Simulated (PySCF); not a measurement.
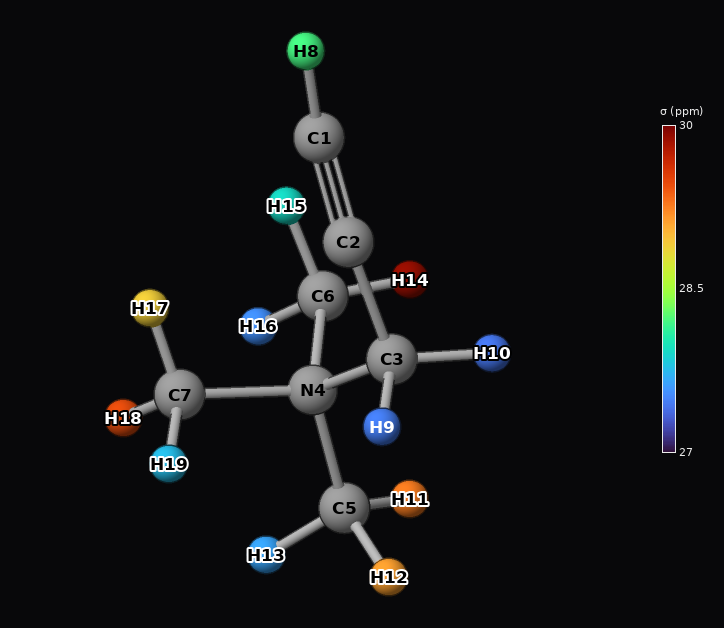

Atoms are coloured by their isotropic NMR shieldings (H only, the others grey). State: charge +1, singlet. Geometry: a frame of a GFN2-xTB molecular-dynamics simulation, not a minimum. Properties computed with GIAO PBE0/pcSseg-1 NMR shielding, non-relativistic, gas phase (PySCF 2.14.0).

List the isotropic NMR shieldings of the H atoms.

```tsv
atom	σ (ppm)
H8	28.20
H9	27.48
H10	27.44
H11	29.25
H12	29.11
H13	27.65
H14	29.87
H15	27.93
H16	27.56
H17	28.89
H18	29.45
H19	27.76
```

The PBE0/pcSseg-1 NMR shielding run behind this (19 atoms in its input) needed 44 s of wall time on one thread (processor not recorded).
